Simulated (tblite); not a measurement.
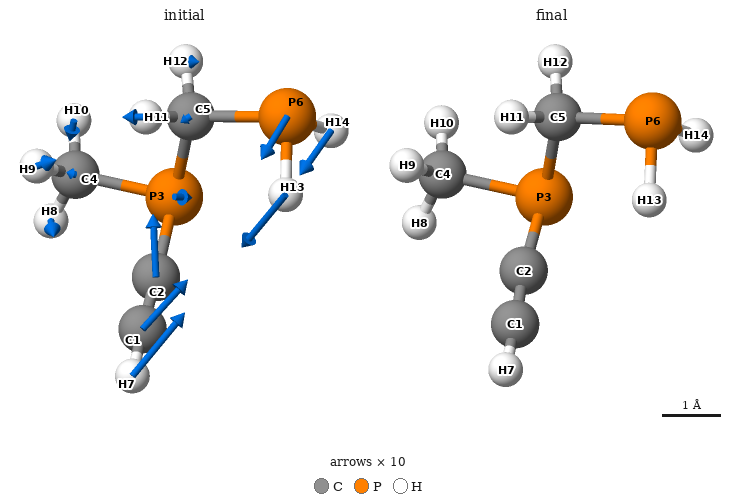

The structure of C$_{4}$H$_{8}$P$_{2}$ before (left) and after (right) a relaxation, at one scale. The blue arrows give the displacements, 10 times their true length.

Style: ball-and-stick. Shown at a tilt.

All numbers below come from GFN2-xTB geometry optimisation, gas phase (tblite 0.8.0). 

Question: Describe what moved and what it gained.

Answer: Over 54 geometry steps the energy falls by 0.132 eV. The largest moves after the best rigid fit, 0.14 Å, are those of H7 and H13. By element the largest moves are H 0.14 Å, C 0.12 Å, P 0.10 Å. Among the contacts that change: C2–P3 1.834 → 1.768 Å, P3–C4 1.820 → 1.855 Å, C4–H10 1.106 → 1.089 Å, P6–H14 1.411 → 1.395 Å. Among the angles between lasting bonds that change: C1–C2–P3 178.8° → 174.5°, H13–P6–H14 95.5° → 91.6°, H9–C4–H10 106.9° → 109.7°.
